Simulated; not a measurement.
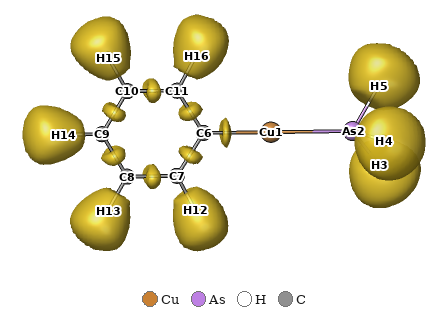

Figure. C₆H₈AsCu. Isosurface of the electron localisation function at 0.85 (yellow), seen across its widest extent. Only the valence region is drawn (cores and ρ < 0.01 e/Å³ removed).

Geometry: r2SCAN-D4/def2-SVP; not at a stationary point (largest force 0.7 eV/Å).

Level of theory: RKS PBE0-D4/def2-TZVP.

```xyz
16

Cu   -0.0197   -0.0631    1.7347
As   -0.0282   -0.0609    4.0251
H    -1.0409   -0.8662    4.8100
H    -0.2276    1.2387    4.7741
H     1.1898   -0.5166    4.7985
C    -0.0024   -0.0225   -0.1572
C    -1.1927   -0.0908   -0.9157
C    -1.1876   -0.0515   -2.3151
C     0.0213    0.0578   -3.0096
C     1.2184    0.1262   -2.2902
C     1.2004    0.0860   -0.8909
H    -2.1615   -0.1756   -0.4078
H    -2.1327   -0.1057   -2.8670
H     0.0303    0.0891   -4.1039
H     2.1724    0.2120   -2.8223
H     2.1605    0.1431   -0.3629
```

> Where are the electrons localised?

The surface consists of six regions between bonded C–C atoms (shared pairs), eight regions around hydrogen nuclei and one lobe of the valence shell of C pointing towards Cu (polar bonds). Profiles from the grid: C–C (1.40 Å): the ELF peaks at about 0.95 between the atoms; a covalent bond. C–Cu (1.89 Å): the ELF peaks at about 0.90 in the valence shell of C, 0.6 Å from its nucleus, and is about 0.40 at the midpoint.

Cost: the PBE0-D4/def2-TZVP single point behind this (16 atoms in its input) took 14 s on one NVIDIA H100 GPU, with 2 threads of AMD EPYC 7R13. Launch command: `dft run in.yaml --threads 2 --pin off --events-out ev --progress --plain --max-ram 32768MiB --backend cuda --devices 0, --max-vram 18GiB`. The host and GPU were shared, so the time is rough. The program was a development build.
